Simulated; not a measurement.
## Charge state 0 of Bi_O in HfO2 (Pca2_1)

Wanted: the geometry of Bi_O at charge 0 in HfO2 (Pca2_1), and the states that it brings. We take a cell of 48 host atoms with 1 O taken out and 1 Bi put in.

Calculated with an electronic-structure code; plane-wave PAW DFT, PBEsol and LDA; relaxation and single points of a defect supercell.

## Step 1: Set-up

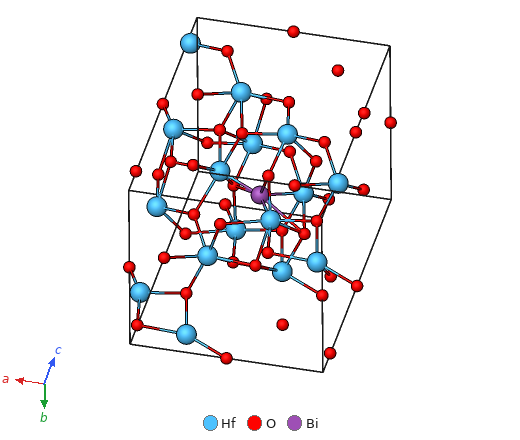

The cell as given, from a free direction (hafnium blue, oxygen red, bismuth purple). Bonds to atoms that aren't drawn are left out. Some periodic images of atoms are drawn too.

The cell holds 48 atoms: 16 Hf, 31 O and 1 Bi. Cell: a = 8.828 Å, b = 8.828 Å, c = 8.828 Å, α = 107.4°, β = 110.7°, γ = 110.3°. It derives from HfO2 (space group Pca2_1). Nearest the centre at fractional (0.769, 0.621, 0.780): Bi24 at 0.00 Å, Hf14 at 2.03 Å, Hf8 at 2.13 Å, Hf9 at 2.14 Å, O34 at 2.52 Å, O31 at 2.71 Å, O32 at 2.71 Å, O39 at 2.79 Å.

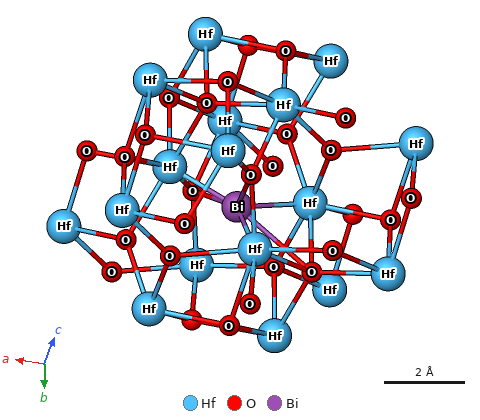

The atoms within 5 Å of the centre.

Known beforehand: the electronic dielectric constant, (5.05, 5.30, 5.05), and the static one, (19.90, 24.72, 22.19), computed on the host (DFPT, PBEsol).

The cell's shortest repeat is 8.8 Å.

The run is spin-polarised, with the moment locked to 1 μB.

## Step 2: Geometry, PBEsol

The atoms start from small random displacements. Forces are taken at the zone centre alone. The electron count is odd, so at least one spin is unpaired; this run locks the moment at 1 μB.

Contents of q0_M1.relax/input.yaml:

```yaml
crystal:
  lattice:
    - [-5.2282883, 5.0172763, 5.0415716]
    - [5.2282883, -5.0172763, 5.0415716]
    - [5.2282883, 5.0172763, -5.0415716]
  atoms:
    - { symbol: Hf, position: [0.25763245, 0.1403107, 0.15023345] }
    - { symbol: Hf, position: [0.25763245, 0.6403107, 0.65023345] }
    - { symbol: Hf, position: [0.75763245, 0.1403107, 0.65023345] }
    - { symbol: Hf, position: [0.75763245, 0.6403107, 0.15023345] }
    - { symbol: Hf, position: [0.24007725, 0.357399, 0.84976655] }
    - { symbol: Hf, position: [0.24007725, 0.857399, 0.34976655] }
    - { symbol: Hf, position: [0.74007725, 0.357399, 0.34976655] }
    - { symbol: Hf, position: [0.74007725, 0.857399, 0.84976655] }
    - { symbol: Hf, position: [0.49007725, 0.3903107, 0.63267825] }
    - { symbol: Hf, position: [0.49007725, 0.8903107, 0.13267825] }
    - { symbol: Hf, position: [0.99007725, 0.3903107, 0.13267825] }
    - { symbol: Hf, position: [0.99007725, 0.8903107, 0.63267825] }
    - { symbol: Hf, position: [0.00763245, 0.107399, 0.36732175] }
    - { symbol: Hf, position: [0.00763245, 0.607399, 0.86732175] }
    - { symbol: Hf, position: [0.50763245, 0.107399, 0.86732175] }
    - { symbol: Hf, position: [0.50763245, 0.607399, 0.36732175] }
    - { symbol: O, position: [0.0908733, 0.2390219, 0.2198298] }
    - { symbol: O, position: [0.0908733, 0.7390219, 0.7198298] }
    - { symbol: O, position: [0.5908733, 0.2390219, 0.7198298] }
    - { symbol: O, position: [0.5908733, 0.7390219, 0.2198298] }
    - { symbol: O, position: [0.2691921, 0.1210435, 0.7801702] }
    - { symbol: O, position: [0.2691921, 0.6210435, 0.2801702] }
    - { symbol: O, position: [0.7691921, 0.1210435, 0.2801702] }
    - { symbol: Bi, position: [0.7691921, 0.6210435, 0.7801702] }
    - { symbol: O, position: [0.0191921, 0.4890219, 0.3981486] }
    - { symbol: O, position: [0.0191921, 0.9890219, 0.8981486] }
    - { symbol: O, position: [0.5191921, 0.4890219, 0.8981486] }
    - { symbol: O, position: [0.5191921, 0.9890219, 0.3981486] }
    - { symbol: O, position: [0.3408733, 0.3710435, 0.1018514] }
    - { symbol: O, position: [0.3408733, 0.8710435, 0.6018514] }
    - { symbol: O, position: [0.8408733, 0.3710435, 0.6018514] }
    - { symbol: O, position: [0.8408733, 0.8710435, 0.1018514] }
    - { symbol: O, position: [0.47946255, 0.1326404, 0.11287805] }
    - { symbol: O, position: [0.47946255, 0.6326404, 0.61287805] }
    - { symbol: O, position: [0.97946255, 0.1326404, 0.61287805] }
    - { symbol: O, position: [0.97946255, 0.6326404, 0.11287805] }
    - { symbol: O, position: [0.01976235, 0.3826404, 0.90317785] }
    - { symbol: O, position: [0.01976235, 0.8826404, 0.40317785] }
    - { symbol: O, position: [0.51976235, 0.3826404, 0.40317785] }
    - { symbol: O, position: [0.51976235, 0.8826404, 0.90317785] }
    - { symbol: O, position: [0.26976235, 0.1165845, 0.38712195] }
    - { symbol: O, position: [0.26976235, 0.6165845, 0.88712195] }
    - { symbol: O, position: [0.76976235, 0.1165845, 0.88712195] }
    - { symbol: O, position: [0.76976235, 0.6165845, 0.38712195] }
    - { symbol: O, position: [0.22946255, 0.3665845, 0.59682215] }
    - { symbol: O, position: [0.22946255, 0.8665845, 0.09682215] }
    - { symbol: O, position: [0.72946255, 0.3665845, 0.09682215] }
    - { symbol: O, position: [0.72946255, 0.8665845, 0.59682215] }
  host:
    repeats: [1, 1, 1]
    atoms:
      - { symbol: Hf, position: [0.25763245, 0.1403107, 0.15023345] }
      - { symbol: Hf, position: [0.25763245, 0.6403107, 0.65023345] }
      # ... 46 more atoms of the perfect host
basis:
  ecutwfc: 420
  xc_grid: 2
hamiltonian:
  xc: pbesol
kpoints:
  mp_grid: { grid: [1, 1, 1] }
magnetization:
  spin_polarized: true
  initial_magnetization: 1
  spin_locking: { lock_magnetization: hard }
scf:
  occupations: { method: fixed }
  max_iter: 80
output:
  forces: true
  charged_corrections:
    epsilon: [5.05, 5.3, 5.05]
    static_epsilon: [19.9, 24.72, 22.19]
    defect_position: [0.769192, 0.621044, 0.78017]
relax:
  f_tol: 0.01
  max_steps: 80
  random_displacement: { seed: 3813 }
checkpoint:
  write: "../q0_M1.relax.run"
  compress: false
  write_wavefunctions: true
  write_every: 100000
```

The run is started by

```bash
> dft run input.yaml --threads 4 --pin off --max-ram 6594MiB --backend cpu --events-out ev --progress --plain --runs-dir out
```

Numbers of over 12 decimals in the logs are rounded to 6 here.

Output:

```text
[... repeated set-up lines and file paths are left out, and long positions are rounded to six places ...]
Engine: dft, aarch64-unknown-linux-gnu
Pseudopotentials: kind: paw
Pseudopotential: Hf, paw, valence charge 26, recommended cutoff 420 eV (normal), Hf.paw
Pseudopotential: O, paw, valence charge 6, recommended cutoff 420 eV (normal), O.paw
Pseudopotential: Bi, paw, valence charge 15, recommended cutoff 420 eV (normal), Bi.paw
Functional definition: PBEsol
  exchange = pbesol_x
  correlation = pbesol_c
Crystal: 48 atoms, lattice volume = 528.997 Å³
Basis set: ecut = 420 eV, 10365 PW (Γ), exchange–correlation on 120×120×120 points (8 copies of the dense FFT grid, shifted against one another)
Bands: 371, of which v1, the nominal top of the filled ones, is band 309 counted from 1 (308 counted from 0)
Symmetry: 1 space group operations
k-points: 1
Non-local potential: Hf, projectors of the file, l = 0: 3, l = 1: 2, l = 2: 2, l = 3: 3
Non-local potential: O, projectors of the file, l = 0: 2, l = 1: 2, l = 2: 1
Non-local potential: Bi, projectors of the file, l = 0: 2, l = 1: 2, l = 2: 2, l = 3: 2
PAW form: soft (Blöchl's): semilocal exchange-correlation on the pseudo side does not see the compensation charge
PAW frozen core: Hf, regenerated for the run's functional, and the local potential with it (the file was generated under x = pbe(κ = 0.804, μ = 0.219515), c = pbe(β = 0.066725))
PAW frozen core: O, regenerated for the run's functional, and the local potential with it (the file was generated under x = pbe(κ = 0.804, μ = 0.219515), c = pbe(β = 0.066725))
PAW frozen core: Bi, regenerated for the run's functional, and the local potential with it (the file was generated under x = pbe(κ = 0.804, μ = 0.219515), c = pbe(β = 0.066725))
PAW one-centre angular grid: Hf, 590 points (default); XC on 64 Gauss nodes
PAW one-centre angular grid: O, 110 points (default); XC on 64 Gauss nodes
PAW one-centre angular grid: Bi, 590 points (default); XC on 64 Gauss nodes
Initial density: superposition of atomic densities (chi_scale 0.1, normalization cell, long waves kept (reshape's long-wave potential 0.31 eV rms))
Starting moments: Σ|m| = 1 μB on 48 of 48 sites
Initial wavefunctions: pseudopotential atomic-orbital guess
Functional: x = pbesol(κ = 0.804, μ = 0.123457), c = pbesol(β = 0.046)
SCF iter   1: F=—  HF=-279277.561819 eV  |F-HF|=—  |Δ(HF+E_count)|=         —  Δρ=5.67e-2 (↑5.38e-2 ↓5.67e-2)  dr2=9.39e1  dr2_m=8.41e-2  M=1.000 μB ∫|m|=1.064 μB  β_m=0.30  ethr=3.10e-3  ⟨swp⟩=5.0  Hψ=2570  notcnv=0  defer=118
preconditioner: auto → Resta (q_TF=auto, 2.799 Å⁻¹)  ε∞=5.3  [insulator: Δε(μ)=0.181 eV  Ē_g=18.885 eV  n_scr=200 (ndim 8)  ℏωp=39.0 eV  f_vac=0.000  ε∞_Penn≈5.3]
spin=Collinear: Resta preconditioning applied to the charge; magnetization (m = ρ↑ − ρ↓) channel mixes plain (no charge-response kernel on spin).
SCF iter   2: F=—  HF=-279263.175407 eV  |F-HF|=—  |Δ(HF+E_count)|=    1.44e1  Δρ=2.88e-2 (↑2.88e-2 ↓2.88e-2)  dr2=2.18e1  dr2_m=8.11e-2  M=1.000 μB ∫|m|=1.087 μB  β_m=0.40  ethr=3.10e-3  ⟨swp⟩=3.0  Hψ=1424  notcnv=0  defer=119
SCF iter   3: F=—  HF=-279258.558027 eV  |F-HF|=—  |Δ(HF+E_count)|=    4.62e0  Δρ=1.52e-2 (↑1.52e-2 ↓1.47e-2)  dr2=5.50e0  dr2_m=2.71e-2  M=1.000 μB ∫|m|=1.080 μB  β_m=0.51  ethr=3.10e-3  ⟨swp⟩=3.0  Hψ=1256  notcnv=0  defer=118
SCF iter   4: F=—  HF=-279257.249626 eV  |F-HF|=—  |Δ(HF+E_count)|=    1.31e0  Δρ=5.06e-3 (↑5.06e-3 ↓4.87e-3)  dr2=4.71e-1  dr2_m=2.59e-3  M=1.000 μB ∫|m|=1.071 μB  β_m=0.56  ethr=8.92e-4  ⟨swp⟩=3.0  Hψ=1365  notcnv=0  defer=118
SCF iter   5: F=—  HF=-279257.270997 eV  |F-HF|=—  |Δ(HF+E_count)|=   2.14e-2  Δρ=2.62e-3 (↑2.41e-3 ↓2.62e-3)  dr2=1.16e-1  dr2_m=9.36e-4  M=1.000 μB ∫|m|=1.070 μB  β_m=0.74  ethr=7.64e-5  ⟨swp⟩=3.0  Hψ=1350  notcnv=0  defer=121
SCF iter   6: F=—  HF=-279257.291072 eV  |F-HF|=—  |Δ(HF+E_count)|=   2.01e-2  Δρ=9.66e-4 (↑9.41e-4 ↓9.66e-4)  dr2=1.79e-2  dr2_m=3.35e-5  M=1.000 μB ∫|m|=1.065 μB  β_m=0.68  ethr=1.89e-5  ⟨swp⟩=3.0  Hψ=1245  notcnv=0  defer=121
SCF iter   7: F=—  HF=-279257.288084 eV  |F-HF|=—  |Δ(HF+E_count)|=   2.99e-3  Δρ=3.62e-4 (↑3.49e-4 ↓3.62e-4)  dr2=2.42e-3  dr2_m=1.35e-5  M=1.000 μB ∫|m|=1.065 μB  β_m=0.69  ethr=2.91e-6  ⟨swp⟩=3.0  Hψ=1246  notcnv=0  defer=121
SCF iter   8: F=—  HF=-279257.288591 eV  |F-HF|=—  |Δ(HF+E_count)|=   5.06e-4  Δρ=1.71e-4 (↑1.66e-4 ↓1.71e-4)  dr2=5.97e-4  dr2_m=1.23e-6  M=1.000 μB ∫|m|=1.064 μB  β_m=0.84  ethr=3.93e-7  ⟨swp⟩=2.0  Hψ=1360  notcnv=0  defer=121
SCF iter   9: F=—  HF=-279257.289086 eV  |F-HF|=—  |Δ(HF+E_count)|=   4.96e-4  Δρ=1.45e-4 (↑1.24e-4 ↓1.45e-4)  dr2=3.36e-4  dr2_m=2.42e-6  M=1.000 μB ∫|m|=1.064 μB  β_m=0.69  ethr=9.67e-8  ⟨swp⟩=2.0  Hψ=1244  notcnv=0  defer=121
SCF iter  10: F=—  HF=-279257.288988 eV  |F-HF|=—  |Δ(HF+E_count)|=   9.79e-5  Δρ=3.01e-5 (↑2.70e-5 ↓3.01e-5)  dr2=1.42e-5  dr2_m=3.57e-7  M=1.000 μB ∫|m|=1.064 μB  β_m=0.70  ethr=5.45e-8  ⟨swp⟩=2.0  Hψ=1238  notcnv=0  defer=121
SCF iter  11: F=—  HF=-279257.288993 eV  |F-HF|=—  |Δ(HF+E_count)|=   4.76e-6  Δρ=1.69e-5 (↑1.69e-5 ↓1.59e-5)  dr2=4.25e-6  dr2_m=7.75e-8  M=1.000 μB ∫|m|=1.064 μB  β_m=0.68  ethr=4.05e-10  ⟨swp⟩=5.0  Hψ=2780  notcnv=0
SCF iter  12: F=-279257.288994 eV  HF=-279257.288994 eV  |F-HF|=2.02e-7  |Δ(HF+E_count)|=   1.11e-6  Δρ=6.93e-6 (↑6.93e-6 ↓6.28e-6)  dr2=7.07e-7  dr2_m=1.47e-8  M=1.000 μB ∫|m|=1.064 μB  ethr=4.05e-10  ⟨swp⟩=5.0  Hψ=2370  notcnv=0
SCF 1 converged in 12 iterations: F = -279257.288994 eV  dr2 = 7.07e-7
  greatest PAW one-centre occupation: 0.999 electrons in one spin orbital (limit 2), on the Hf atom at site 15 (counted from 0), in its partial waves of l = 3
relax step   1: F+E_penalty+E_count = -279257.28899388 eV  Δ(F+E_penalty+E_count) = +0.000e0 eV  max|allowed force component| = 2.771e1 eV/Å  Δτ_max = 0.0000 Å  (12 SCF iters, dr2 threshold 2.50e-6 eV, accepted)
[... the SCF cycles and remarks between the steps are left out from here to the last step ...]
relax step   2: F+E_penalty+E_count = -279265.90046293 eV  Δ(F+E_penalty+E_count) = -8.611e0 eV  max|allowed force component| = 1.140e1 eV/Å  Δτ_max = 0.1950 Å  (7 SCF iters, dr2 threshold 1.00e-4 eV, accepted)
relax step   3: F+E_penalty+E_count = -279271.13715517 eV  Δ(F+E_penalty+E_count) = -5.237e0 eV  max|allowed force component| = 4.927e0 eV/Å  Δτ_max = 0.1947 Å  (7 SCF iters, dr2 threshold 1.00e-4 eV, accepted)
relax step   4: F+E_penalty+E_count = -279273.69844372 eV  Δ(F+E_penalty+E_count) = -2.561e0 eV  max|allowed force component| = 9.220e-1 eV/Å  Δτ_max = 0.1948 Å  (7 SCF iters, dr2 threshold 1.00e-4 eV, accepted)
relax step   5: F+E_penalty+E_count = -279274.28812386 eV  Δ(F+E_penalty+E_count) = -5.897e-1 eV  max|allowed force component| = 1.362e0 eV/Å  Δτ_max = 0.2000 Å  (7 SCF iters, dr2 threshold 5.31e-5 eV, accepted)
relax step   6: F+E_penalty+E_count = -279274.50200489 eV  Δ(F+E_penalty+E_count) = -2.139e-1 eV  max|allowed force component| = 4.660e-1 eV/Å  Δτ_max = 0.0617 Å  (5 SCF iters, dr2 threshold 1.00e-4 eV, accepted)
relax step   7: F+E_penalty+E_count = -279274.53394346 eV  Δ(F+E_penalty+E_count) = -3.194e-2 eV  max|allowed force component| = 8.289e-2 eV/Å  Δτ_max = 0.0219 Å  (5 SCF iters, dr2 threshold 2.54e-5 eV, accepted)
relax step   8: F+E_penalty+E_count = -279274.54018454 eV  Δ(F+E_penalty+E_count) = -6.241e-3 eV  max|allowed force component| = 8.640e-2 eV/Å  Δτ_max = 0.0233 Å  (7 SCF iters, dr2 threshold 4.29e-7 eV, accepted)
relax step   9: F+E_penalty+E_count = -279274.54268735 eV  Δ(F+E_penalty+E_count) = -2.503e-3 eV  max|allowed force component| = 2.928e-2 eV/Å  Δτ_max = 0.0108 Å  (6 SCF iters, dr2 threshold 4.67e-7 eV, accepted)
relax step  10: F+E_penalty+E_count = -279274.54355901 eV  Δ(F+E_penalty+E_count) = -8.717e-4 eV  max|allowed force component| = 2.025e-2 eV/Å  Δτ_max = 0.0192 Å  (7 SCF iters, accepted)
SCF iter   1: F=—  HF=-279274.544409 eV  |F-HF|=—  |Δ(HF+E_count)|=         —  Δρ=3.27e-4 (↑3.27e-4 ↓3.25e-4)  dr2=1.03e-3  dr2_m=8.63e-6  M=1.000 μB ∫|m|=1.084 μB  β_m=0.30  ethr=1.93e-6  ⟨swp⟩=5.0  Hψ=1601  notcnv=0  defer=121
SCF iter   2: F=—  HF=-279274.544237 eV  |F-HF|=—  |Δ(HF+E_count)|=   1.72e-4  Δρ=2.29e-4 (↑2.29e-4 ↓2.26e-4)  dr2=4.82e-4  dr2_m=4.55e-6  M=1.000 μB ∫|m|=1.084 μB  β_m=0.61  ethr=1.67e-7  ⟨swp⟩=1.0  Hψ=824  notcnv=0  defer=121
SCF iter   3: F=—  HF=-279274.544137 eV  |F-HF|=—  |Δ(HF+E_count)|=   9.95e-5  Δρ=3.68e-5 (↑3.68e-5 ↓3.66e-5)  dr2=1.82e-5  dr2_m=8.73e-8  M=1.000 μB ∫|m|=1.084 μB  β_m=0.63  ethr=7.82e-8  ⟨swp⟩=2.0  Hψ=1215  notcnv=0  defer=112
SCF iter   4: F=—  HF=-279274.543831 eV  |F-HF|=—  |Δ(HF+E_count)|=   3.07e-4  Δρ=1.31e-5 (↑1.31e-5 ↓1.29e-5)  dr2=2.96e-6  dr2_m=6.59e-9  M=1.000 μB ∫|m|=1.084 μB  β_m=0.70  ethr=2.94e-9  ⟨swp⟩=2.0  Hψ=1223  notcnv=0  defer=112
SCF iter   5: F=—  HF=-279274.543830 eV  |F-HF|=—  |Δ(HF+E_count)|=   9.75e-8  Δρ=4.00e-6 (↑3.96e-6 ↓4.00e-6)  dr2=2.89e-7  dr2_m=3.61e-10  M=1.000 μB ∫|m|=1.084 μB  β_m=0.68  ethr=4.79e-10  ⟨swp⟩=2.0  Hψ=1219  notcnv=0  defer=112
SCF iter   6: F=-279274.543830 eV  HF=-279274.543830 eV  |F-HF|=2.66e-8  |Δ(HF+E_count)|=   4.82e-8  Δρ=1.85e-6 (↑1.81e-6 ↓1.85e-6)  dr2=5.39e-8  dr2_m=2.32e-10  M=1.000 μB ∫|m|=1.084 μB  ethr=1.62e-11  ⟨swp⟩=5.0  Hψ=2660  notcnv=0
SCF 11 converged in 6 iterations: F = -279274.543830 eV  dr2 = 5.39e-8
relax step  11: F+E_penalty+E_count = -279274.54383041 eV  Δ(F+E_penalty+E_count) = -2.714e-4 eV  max|allowed force component| = 8.109e-3 eV/Å  Δτ_max = 0.0076 Å  (6 SCF iters, accepted)
NSCF: frozen V_eff on 1 k-points
the band table was solved once a step of the walk had ended and its energy, with any forces and stress, was formed, with the checks that follow a solve (2797 applications of the Hamiltonian). They found nothing against the state; [...]
SCF converged after 6 iterations
Stability checked in part: among states of this total moment the steps that led to this state did not find it unstable. No probe was made; neither looks for a lower state of another moment (fixed_total_moment; see scf.lower_state_search)
Magnetization: 1.0000 μB (309.0000 up, 308.0000 down)
Absolute magnetization: 1.0937 μB (∫|ρ↑−ρ↓|, with the PAW one-centre terms)
Spin contamination: 0.0021 ħ² per cell (⟨S²⟩ above its minimum at these occupations)
Per-site moments (μB) at R_I (Å): [(0.00854946, 0.828441), (-6.930798188467104e-5, 0.826462), (0.00603506, 0.825270), [... 45 left out ...]
Free energy (F): -279274.543830 eV
Harris-Foulkes:  -279274.543830 eV  (|F-HF|=2.66e-8)
Internal energy: -279274.543830 eV  (E = F + TS)
E sigma→0 (E₀):  -279274.543830 eV
Fermi energy:    18.346232 (↑ 18.346232, ↓ 17.833543) eV
--- Per-component energies (eV) ---
  E_band       = 962.255135
  E_kinetic    = 12528.750972
  E_local      = -93930.932831  (includes V_loc(G=0)·N_el)
  E_nonlocal   = -17732.874366
  E_hartree    = 43043.733163
  E_xc         = -7190.217000
  E_vxc        = -7323.827629  (∫ρ·V_xc dr)
  E_paw        = -124152.149878  (= ΣΔE_a)
  E_vpaw       = 21333.600275  (= ΣTr[D̂ρ^β])
  E_aug_tail   = 0.076108  (compensation charges beyond the density's cutoff)
  E_ewald      = -91862.131140
  E_core_change = 21.201143  (= ΣΔE_core)
  E_smearing   = -0.000000  (= −TS)
  E_closure    = 0.000000  (closes the sum)
  Σ components = -279274.543830   (vs F -279274.543830, Δ=0.00e0)
--- Forces (eV/Å), atoms counted from 1 ---
  atom   1  Hf    -0.00095284     0.00021886     0.00048239
  atom   2  Hf    -0.00285227     0.00298059    -0.00294285
  [... 5 atoms left out ...]
  atom   8  Hf    -0.00547368     0.00241060    -0.00038769
  atom   9  Hf    -0.00152172    -0.00572155     0.00257975
  [... 4 atoms left out ...]
  atom  14  Hf     0.00244452     0.00122608    -0.00439935
  [... 9 atoms left out ...]
  atom  24  Bi     0.00248659     0.00810798     0.00690044
  [... 1 atom left out ...]
  atom  26  O      0.00024410    -0.00269659    -0.00008487
  atom  27  O     -0.00338376    -0.00393066     0.00241129
  [... 3 atoms left out ...]
  atom  31  O     -0.00122119    -0.00071511    -0.00337948
  atom  32  O     -0.00073300     0.00218625     0.00078564
  [... 1 atom left out ...]
  atom  34  O     -0.00265105     0.00039579     0.00450871
  [... 4 atoms left out ...]
  atom  39  O      0.00191294     0.00039055    -0.00597189
  [... 9 atoms left out ...]
  max |Σ_I F_I| component: 5.96e-5 eV/Å
--- Band table (eV) ---
  k-point 0 ↑: bands = ["-44.7725", "-44.6760", "-44.6619", "-44.6286", [... 363 left out ...] "24.3290", "24.3952", "24.4855", "24.5478"]
  k-point 0 ↓: bands = ["-44.7671", "-44.6756", "-44.6595", "-44.6281", [... 363 left out ...] "24.3511", "24.4096", "24.5047", "24.5598"]
--- Relaxed structure (11 steps of the walk, 11 accepted, 0 SCFs on fresh bases) ---
  F+E_penalty+E_count = -279274.54383041 eV   max|allowed force component| = 8.109e-3 eV/Å
  atoms:
    - { symbol: Hf, position: [0.254968, 0.141667, 0.143610] }
    - { symbol: Hf, position: [0.254843, 0.641841, 0.655103] }
    [... 5 atoms left out ...]
    - { symbol: Hf, position: [0.722335, 0.885617, 0.847348] }
    - { symbol: Hf, position: [0.443773, 0.359129, 0.614036] }
    [... 4 atoms left out ...]
    - { symbol: Hf, position: [0.089203, 0.613200, 0.928992] }
    [... 9 atoms left out ...]
    - { symbol: Bi, position: [0.796340, 0.615808, 0.740538] }
    [... 1 atom left out ...]
    - { symbol: O, position: [0.016383, 1.014830, 0.899886] }
    - { symbol: O, position: [0.512566, 0.469519, 0.892550] }
    [... 3 atoms left out ...]
    - { symbol: O, position: [0.874483, 0.374479, 0.610828] }
    - { symbol: O, position: [0.824515, 0.863023, 0.087611] }
    [... 1 atom left out ...]
    - { symbol: O, position: [0.465049, 0.627556, 0.612909] }
    [... 4 atoms left out ...]
    - { symbol: O, position: [0.501601, 0.367750, 0.397113] }
    [... 9 atoms left out ...]
```

Run time: 92 s. Hardware: 4 threads of Arm Neoverse V2, shared host; peak memory 1.6 GiB; 5.9 min of CPU time.

(Part 1 of 2 ends here.)

[Logs are printed without paths, hosts, clocks, repeated set-up lines and the standing remarks that a program may print on its own settings, such as how far it seeks lower states.]

[Hosts, paths, dates, database ids (printed as entryN), source tags and the programs' standing remarks are cut or masked in the printed files.]

[A defect's name tells the site on which it was built; relaxed atoms can leave that site.]

[For some hosts the program warned that the k-mesh of the response run may be too coarse for force constants and the static dielectric constant; such warnings are not shown here.]
